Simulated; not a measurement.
# Li on Cu(110): change of the work function, part 2 of 4

How does Li on the hollow site change the work function of Cu(110) as the layer fills?

Plane-wave DFT, PBE, built-in PAW.

So far, work function, upper face (eV): step 2 (the clean slab) 4.43.

## (3) The covered slab, k-mesh 4×4×1, coverage 0.111 ML

System of this step: Li/Cu(110). The cell holds 37 atoms: 36 Cu and 1 Li. Its edges and angles: a = 10.830 Å, b = 7.658 Å, c = 23.307 Å, α = 90.0°, β = 90.0°, γ = 90.0°. Vacuum lies along c.

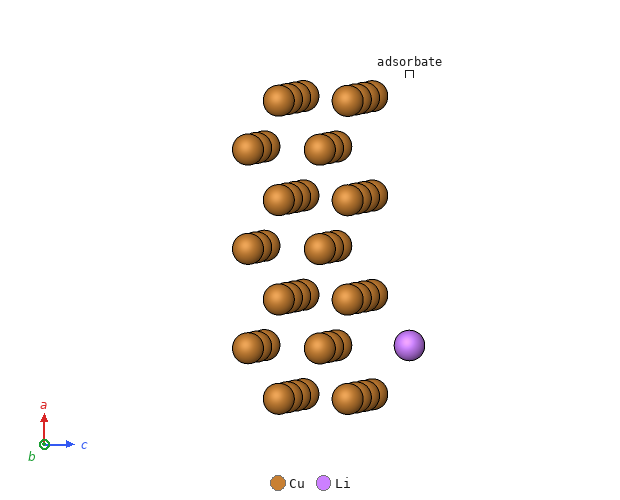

The cell of this step (copper orange, lithium purple). Some periodic images of atoms are drawn too.

The clean slab as it ended is repeated in the plane and the adsorbate is set on one face; the cell's size fixes the coverage, and the k-mesh shrinks with it to keep the sampling density about even. Adsorbate and upper layers relax, since the dipole depends on the height.

File input.yaml:

```yaml
crystal:
  lattice:
    - [10.83, 0.0, 0.0]
    - [0.0, 7.6579664403, 0.0]
    - [0.0, 0.0, 23.3065455566]
  atoms:
    - { symbol: Cu, position: [0.1666666667, 0.1666666667, 0.386157613] }
    - { symbol: Cu, position: [0.0, 0.0, 0.4409202435] }
    - { symbol: Cu, position: [0.1666666667, 0.1666666667, 0.4989454849] }
    - { symbol: Cu, position: [0.0, 0.0, 0.5489891589] }
    - { symbol: Cu, position: [0.1666666667, 0.5, 0.386157613] }
    - { symbol: Cu, position: [0.0, 0.3333333333, 0.4409202435] }
    - { symbol: Cu, position: [0.1666666667, 0.5, 0.4989454849] }
    - { symbol: Cu, position: [0.0, 0.3333333333, 0.5489891589] }
    - { symbol: Cu, position: [0.1666666667, 0.8333333333, 0.386157613] }
    - { symbol: Cu, position: [0.0, 0.6666666667, 0.4409202435] }
    - { symbol: Cu, position: [0.1666666667, 0.8333333333, 0.4989454849] }
    - { symbol: Cu, position: [0.0, 0.6666666667, 0.5489891589] }
    - { symbol: Cu, position: [0.5, 0.1666666667, 0.386157613] }
    - { symbol: Cu, position: [0.3333333333, 0.0, 0.4409202435] }
    - { symbol: Cu, position: [0.5, 0.1666666667, 0.4989454849] }
    - { symbol: Cu, position: [0.3333333333, 0.0, 0.5489891589] }
    - { symbol: Cu, position: [0.5, 0.5, 0.386157613] }
    - { symbol: Cu, position: [0.3333333333, 0.3333333333, 0.4409202435] }
    - { symbol: Cu, position: [0.5, 0.5, 0.4989454849] }
    - { symbol: Cu, position: [0.3333333333, 0.3333333333, 0.5489891589] }
    - { symbol: Cu, position: [0.5, 0.8333333333, 0.386157613] }
    - { symbol: Cu, position: [0.3333333333, 0.6666666667, 0.4409202435] }
    - { symbol: Cu, position: [0.5, 0.8333333333, 0.4989454849] }
    - { symbol: Cu, position: [0.3333333333, 0.6666666667, 0.5489891589] }
    - { symbol: Cu, position: [0.8333333333, 0.1666666667, 0.386157613] }
    - { symbol: Cu, position: [0.6666666667, 0.0, 0.4409202435] }
    - { symbol: Cu, position: [0.8333333333, 0.1666666667, 0.4989454849] }
    - { symbol: Cu, position: [0.6666666667, 0.0, 0.5489891589] }
    - { symbol: Cu, position: [0.8333333333, 0.5, 0.386157613] }
    - { symbol: Cu, position: [0.6666666667, 0.3333333333, 0.4409202435] }
    - { symbol: Cu, position: [0.8333333333, 0.5, 0.4989454849] }
    - { symbol: Cu, position: [0.6666666667, 0.3333333333, 0.5489891589] }
    - { symbol: Cu, position: [0.8333333333, 0.8333333333, 0.386157613] }
    - { symbol: Cu, position: [0.6666666667, 0.6666666667, 0.4409202435] }
    - { symbol: Cu, position: [0.8333333333, 0.8333333333, 0.4989454849] }
    - { symbol: Cu, position: [0.6666666667, 0.6666666667, 0.5489891589] }
    - { symbol: Li, position: [0.1666666667, 0.1666666667, 0.613842387] }
kpoints:
  mp_grid: { grid: [4, 4, 1] }
hamiltonian:
  xc: pbe
scf:
  occupations: { method: fermi_dirac, width: 0.1 }
  convergence: { dr2_threshold: 1.0e-08 }
efield:
  axis: 3
  dipole_correction: true
  ramp_position: 0.97
  ramp_width: 0.06
relax:
  f_tol: 0.02
  max_steps: 60
  constraints:
    - { sites: [0, 1, 4, 5, 8, 9, 12, 13, 16, 17, 20, 21, 24, 25, 28, 29, 32, 33] }
output:
  write_potential: true
  write_density: true
  volumetric_format: npy
```

Command:

```bash
dft run input.yaml --threads 4 --pin off --max-ram 16384MiB --backend cpu --events-out ev --progress --plain --runs-dir out
```

Numbers of over 12 decimals in the logs are rounded to 6 here.

Output:

```text
[...]
Crystal: 37 atoms, lattice volume = 1932.946 Å³
Basis set: ecut = 420 eV, 37689 PW (Γ), exchange–correlation on 150×108×320 points (8 copies of the dense FFT grid, shifted against one another)
Bands: 413, of which v1, the nominal top of the filled ones, is band 344 counted from 1 (343 counted from 0)
Symmetry: 4 space group operations
[...]
k-points: 9 of 16
[...]
SCF iter   1: F=—  HF=-238695.293228 eV  |F-HF|=—  |Δ(HF+E_count)|=         —  Δρ=2.21e-3  dr2=5.05e-1  ethr=1.77e-3  p=0.317 e·Å  D=2.97e-2 V/Å  ΔV_dip=-0.69 eV  dr2_dipole=1.98e-3  V_vac-E_F(+/−)=3.64/4.33 eV  ⟨swp⟩=9.9  Hψ=18168  notcnv=0  defer=168
[...]
SCF iter  12: F=-238695.265829 eV  HF=-238695.265829 eV  |F-HF|=1.39e-7  |Δ(HF+E_count)|=   9.71e-7  Δρ=7.86e-7  dr2=9.54e-9  ethr=1.46e-12  p=0.317 e·Å  D=2.97e-2 V/Å  ΔV_dip=-0.69 eV  dr2_dipole=5.82e-12  V_vac-E_F(+/−)=3.77/4.46 eV  ⟨swp⟩=7.3  Hψ=25233  notcnv=0
SCF 1 converged in 12 iterations: F = -238695.265829 eV  dr2 = 9.54e-9
[...]
relax step   1: F+E_penalty+E_count = -238695.26582900 eV  Δ(F+E_penalty+E_count) = +0.000e0 eV  max|allowed force component| = 8.877e-2 eV/Å  Δτ_max = 0.0000 Å  (12 SCF iters, accepted)
[...]
SCF iter   9: F=-238695.270180 eV  HF=-238695.270180 eV  |F-HF|=4.19e-8  |Δ(HF+E_count)|=   1.10e-7  Δρ=6.22e-7  dr2=7.27e-9  ethr=1.46e-12  p=0.312 e·Å  D=2.92e-2 V/Å  ΔV_dip=-0.68 eV  dr2_dipole=8.20e-13  V_vac-E_F(+/−)=3.78/4.47 eV  ⟨swp⟩=8.8  Hψ=23335  notcnv=0
SCF 2 converged in 9 iterations: F = -238695.270180 eV  dr2 = 7.27e-9
[...]
relax step   2: F+E_penalty+E_count = -238695.27018007 eV  Δ(F+E_penalty+E_count) = -4.351e-3 eV  max|allowed force component| = 5.962e-2 eV/Å  Δτ_max = 0.0134 Å  (9 SCF iters, accepted)
SCF iter   1: F=—  HF=-238695.285894 eV  |F-HF|=—  |Δ(HF+E_count)|=         —  Δρ=1.35e-3  dr2=1.89e-2  ethr=2.68e-5  p=0.312 e·Å  D=2.92e-2 V/Å  ΔV_dip=-0.68 eV  dr2_dipole=8.46e-6  V_vac-E_F(+/−)=3.79/4.47 eV  ⟨swp⟩=6.1  Hψ=12218  notcnv=0  defer=306
[...]
SCF iter  10: F=-238695.275946 eV  HF=-238695.275946 eV  |F-HF|=7.07e-8  |Δ(HF+E_count)|=   1.27e-7  Δρ=7.96e-7  dr2=9.48e-9  ethr=1.46e-12  p=0.310 e·Å  D=2.91e-2 V/Å  ΔV_dip=-0.68 eV  dr2_dipole=1.24e-12  V_vac-E_F(+/−)=3.79/4.47 eV  ⟨swp⟩=8.4  Hψ=23169  notcnv=0
SCF 3 converged in 10 iterations: F = -238695.275946 eV  dr2 = 9.48e-9
relax step   3: F+E_penalty+E_count = -238695.27594604 eV  Δ(F+E_penalty+E_count) = -5.766e-3 eV  max|allowed force component| = 6.988e-3 eV/Å  Δτ_max = 0.0305 Å  (10 SCF iters, accepted)
NSCF: frozen V_eff on 9 k-points
[...]
SCF converged after 10 iterations
Free energy (F): -238695.275946 eV
[...]
Internal energy: -238694.790930 eV  (E = F + TS)
E sigma→0 (E₀):  -238695.033438 eV
Entropy (-TS):   -0.485016 eV (-13.109 meV/atom)
Fermi energy:    0.550516 eV
Dipole field:    D = 0.029063 V/Å  (p = 0.310453 e·Å, saw-weighted, corrected)
Work function:   Φ+ = 3.7885 eV   Φ− = 4.4658 eV
[...]
--- Forces (eV/Å), atoms counted from 1 ---
  atom   1  Cu    -0.00000000     0.00000000     0.43266033
  atom   2  Cu     0.03410031     0.00512619    -0.40375457
  atom   3  Cu     0.00000000    -0.00000000    -0.00158225
  atom   4  Cu     0.00499699    -0.00175064    -0.00048346
  atom   5  Cu    -0.00000000    -0.01683792     0.42855641
  atom   6  Cu     0.03410031    -0.00512619    -0.40375457
  atom   7  Cu     0.00000000    -0.00108035     0.00663078
  atom   8  Cu     0.00499699     0.00175064    -0.00048346
  atom   9  Cu    -0.00000000     0.01683792     0.42855641
  atom  10  Cu     0.05160908    -0.00000000    -0.33575885
  atom  11  Cu    -0.00000000     0.00108035     0.00663078
  atom  12  Cu    -0.00194300     0.00000000    -0.00402209
  atom  13  Cu    -0.00595569     0.00000000     0.37650649
  atom  14  Cu    -0.03410031     0.00512619    -0.40375457
  atom  15  Cu     0.00449372    -0.00000000    -0.00698768
  atom  16  Cu    -0.00499699    -0.00175064    -0.00048346
  atom  17  Cu    -0.01420523    -0.00452803     0.38629488
  atom  18  Cu    -0.03410031    -0.00512619    -0.40375457
  atom  19  Cu     0.00198828    -0.00188380    -0.00193133
  atom  20  Cu    -0.00499699     0.00175064    -0.00048346
  atom  21  Cu    -0.01420523     0.00452803     0.38629488
  atom  22  Cu    -0.05160908     0.00000000    -0.33575885
  atom  23  Cu     0.00198828     0.00188380    -0.00193133
  atom  24  Cu     0.00194300    -0.00000000    -0.00402209
  atom  25  Cu     0.00595569    -0.00000000     0.37650649
  atom  26  Cu     0.00000000    -0.01382743    -0.43138530
  atom  27  Cu    -0.00449372     0.00000000    -0.00698768
  atom  28  Cu    -0.00000000    -0.00041900     0.00415459
  atom  29  Cu     0.01420523    -0.00452803     0.38629488
  atom  30  Cu     0.00000000     0.01382743    -0.43138530
  atom  31  Cu    -0.00198828    -0.00188380    -0.00193133
  atom  32  Cu    -0.00000000     0.00041900     0.00415459
  atom  33  Cu     0.01420523     0.00452803     0.38629488
  atom  34  Cu     0.00000000    -0.00000000    -0.42802693
  atom  35  Cu    -0.00198828     0.00188380    -0.00193133
  atom  36  Cu    -0.00000000     0.00000000     0.00237417
  atom  37  Li     0.00000000    -0.00000000    -0.00126682
  max |Σ_I F_I| component: 4.93e-5 eV/Å
--- Band table (eV; the first three rows and the last of 9) ---
  k-point 0: bands = [... 340 lower, -0.2629, -0.1807, 0.4956, 0.5746, 0.6192, 0.6491, 0.6847, 0.6850, ... 65 higher]
  k-point 1: bands = [... 340 lower, -0.0632, 0.0146, 0.0186, 0.2233, 0.8612, 0.8916, 1.0436, 1.2478, ... 65 higher]
  k-point 2: bands = [... 340 lower, 0.5524, 0.5685, 0.5863, 0.6427, 0.6538, 0.9397, 0.9804, 0.9829, ... 65 higher]
  k-point 8: bands = [... 340 lower, 0.6069, 0.6245, 0.6956, 0.7272, 0.7361, 0.7481, 0.7513, 0.7616, ... 65 higher]
--- Relaxed structure (3 steps of the walk, 3 accepted, 0 SCFs on fresh bases) ---
  F+E_penalty+E_count = -238695.27594604 eV   max|allowed force component| = 6.988e-3 eV/Å
  atoms:
    - { symbol: Cu, position: [0.166667, 0.166667, 0.386157613] }
    - { symbol: Cu, position: [1.6666659794015235e-11, 1.6666659794015235e-11, 0.4409202435] }
    - { symbol: Cu, position: [0.166667, 0.166667, 0.500594] }
    - { symbol: Cu, position: [-0.00347414, 0.000797407, 0.549428] }
    - { symbol: Cu, position: [0.166667, 0.500000, 0.386157613] }
    - { symbol: Cu, position: [1.6666659794015235e-11, 0.333333, 0.4409202435] }
    - { symbol: Cu, position: [0.166667, 0.499341, 0.500335] }
    - { symbol: Cu, position: [-0.00347414, 0.332536, 0.549428] }
    - { symbol: Cu, position: [0.166667, 0.833333, 0.386157613] }
    - { symbol: Cu, position: [1.6666659794015235e-11, 0.666667, 0.4409202435] }
    - { symbol: Cu, position: [0.166667, 0.833992, 0.500335] }
    - { symbol: Cu, position: [-0.00119869, 0.666667, 0.549437] }
    - { symbol: Cu, position: [0.500000, 0.166667, 0.386157613] }
    - { symbol: Cu, position: [0.333333, 1.6666659794015235e-11, 0.4409202435] }
    - { symbol: Cu, position: [0.501210, 0.166667, 0.498537] }
    - { symbol: Cu, position: [0.336807, 0.000797407, 0.549428] }
    - { symbol: Cu, position: [0.500000, 0.500000, 0.386157613] }
    - { symbol: Cu, position: [0.333333, 0.333333, 0.4409202435] }
    - { symbol: Cu, position: [0.500531, 0.500524, 0.498652] }
    - { symbol: Cu, position: [0.336807, 0.332536, 0.549428] }
    - { symbol: Cu, position: [0.500000, 0.833333, 0.386157613] }
    - { symbol: Cu, position: [0.333333, 0.666667, 0.4409202435] }
    - { symbol: Cu, position: [0.500531, 0.832810, 0.498652] }
    - { symbol: Cu, position: [0.334532, 0.666667, 0.549437] }
    - { symbol: Cu, position: [0.833333, 0.166667, 0.386157613] }
    - { symbol: Cu, position: [0.666667, 1.6666659794015235e-11, 0.4409202435] }
    - { symbol: Cu, position: [0.832124, 0.166667, 0.498537] }
    - { symbol: Cu, position: [0.666667, -0.000260286, 0.549028] }
    - { symbol: Cu, position: [0.833333, 0.500000, 0.386157613] }
    - { symbol: Cu, position: [0.666667, 0.333333, 0.4409202435] }
    - { symbol: Cu, position: [0.832802, 0.500524, 0.498652] }
    - { symbol: Cu, position: [0.666667, 0.333594, 0.549028] }
    - { symbol: Cu, position: [0.833333, 0.833333, 0.386157613] }
    - { symbol: Cu, position: [0.666667, 0.666667, 0.4409202435] }
    - { symbol: Cu, position: [0.832802, 0.832810, 0.498652] }
    - { symbol: Cu, position: [0.666667, 0.666667, 0.549144] }
    - { symbol: Li, position: [0.166667, 0.166667, 0.613015] }
```

The job ended after 22 min (4 threads of Arm Neoverse V1, shared host; peak memory 13 GiB; 80 min of CPU time).

Step by step:

```csv
step,energy less that of the first step (eV),largest force component (eV/Å)
1,0.0000,0.0888
2,-0.0044,0.0596
3,-0.0101,0.0070
```

Forces are held to the 4 operations that the run works with; a distortion that breaks them can't arise in this run.

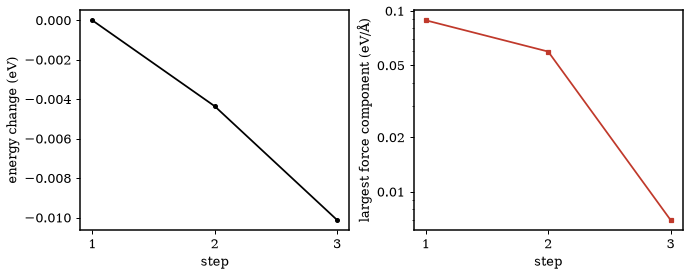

Energy and largest force along the relaxation.

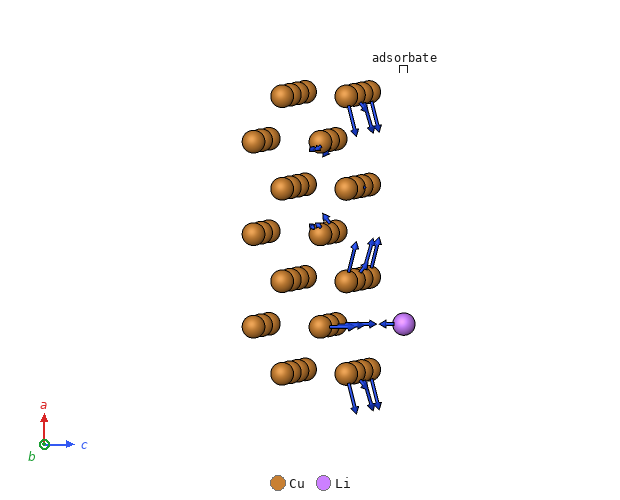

Displacements in the relaxation, exaggerated; the longest in the cell stands for 0.04 Å. Some periodic images of atoms are drawn too.

The atoms that moved most (Å):

```csv
atom,dx,dy,dz,length
Cu8,-0.038,-0.006,0.010,0.039
Cu4,-0.038,0.006,0.010,0.039
Cu20,0.038,-0.006,0.010,0.039
Cu16,0.038,0.006,0.010,0.039
Cu3,0.000,0.000,0.038,0.038
Cu11,0.000,0.005,0.032,0.033
Cu7,0.000,-0.005,0.032,0.033
Li37,0.000,0.000,-0.019,0.019
```

Final coordinates:

```xyz
37
Lattice="10.8300 0.0000 0.0000 0.0000 7.6580 0.0000 0.0000 0.0000 23.3065" Properties=species:S:1:pos:R:3
Cu    1.8050    1.2763    9.0000
Cu    0.0000    0.0000   10.2763
Cu    1.8050    1.2763   11.6671
Cu   -0.0376    0.0061   12.8053
Cu    1.8050    3.8290    9.0000
Cu    0.0000    2.5527   10.2763
Cu    1.8050    3.8239   11.6611
Cu   -0.0376    2.5465   12.8053
Cu    1.8050    6.3816    9.0000
Cu    0.0000    5.1053   10.2763
Cu    1.8050    6.3867   11.6611
Cu   -0.0130    5.1053   12.8055
Cu    5.4150    1.2763    9.0000
Cu    3.6100    0.0000   10.2763
Cu    5.4281    1.2763   11.6192
Cu    3.6476    0.0061   12.8053
Cu    5.4150    3.8290    9.0000
Cu    3.6100    2.5527   10.2763
Cu    5.4208    3.8330   11.6218
Cu    3.6476    2.5465   12.8053
Cu    5.4150    6.3816    9.0000
Cu    3.6100    5.1053   10.2763
Cu    5.4208    6.3776   11.6218
Cu    3.6230    5.1053   12.8055
Cu    9.0250    1.2763    9.0000
Cu    7.2200    0.0000   10.2763
Cu    9.0119    1.2763   11.6192
Cu    7.2200   -0.0020   12.7959
Cu    9.0250    3.8290    9.0000
Cu    7.2200    2.5527   10.2763
Cu    9.0192    3.8330   11.6218
Cu    7.2200    2.5546   12.7959
Cu    9.0250    6.3816    9.0000
Cu    7.2200    5.1053   10.2763
Cu    9.0192    6.3776   11.6218
Cu    7.2200    5.1053   12.7987
Li    1.8050    1.2763   14.2873
```

Numbers from this step:

```
energy at zero smearing        : -238695.0334 eV
work function, upper face      : 3.788 eV
work function, lower face      : 4.466 eV
dipole along the normal        : 0.3105 e·Å
step between the vacuum levels : -0.6774 eV
```

Running mean over 1.276 Å of the planar mean; the ramp of the sawtooth is left out. Electron's electrostatic potential energy less the Fermi level against z:

```csv
z (Å),electron's electrostatic potential energy less the Fermi level (eV)
3,4.47
4,4.47
5,4.46
6,4.44
7,4.21
8,1.00
9,-7.50
10,-8.62
11,-8.11
12,-9.64
13,-6.81
14,1.71
15,3.47
16,3.75
17,3.78
18,3.79
19,3.79
20,3.79
```

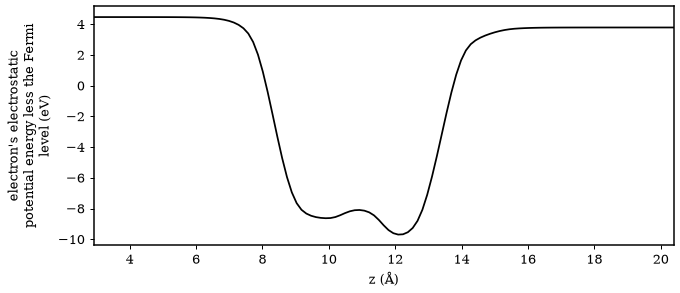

Electron's electrostatic potential energy less the Fermi level, plotted against z.

The relaxation took 3 steps and lowered the energy by 0.010 eV; the largest force on the free atoms ends at 0.0070 eV/Å.

The covered face has 3.79 eV, -0.65 eV against the clean one; the bare back face has moved by +0.04 eV, a measure of how thin the slab is.

[end of part 2 of 4]

[Logs are printed without paths, hosts, clocks, repeated set-up lines and the standing remarks that a program may print on its own settings, such as how far it seeks lower states.]

[Hosts, paths, dates, database ids (printed as entryN), source tags and the programs' standing remarks are cut or masked in the printed files.]

[Maps of the electrostatic potential energy from the program leave out the sawtooth potential of an applied field or a dipole correction, so their vacuum need not be flat; planar profiles and work functions include it.]
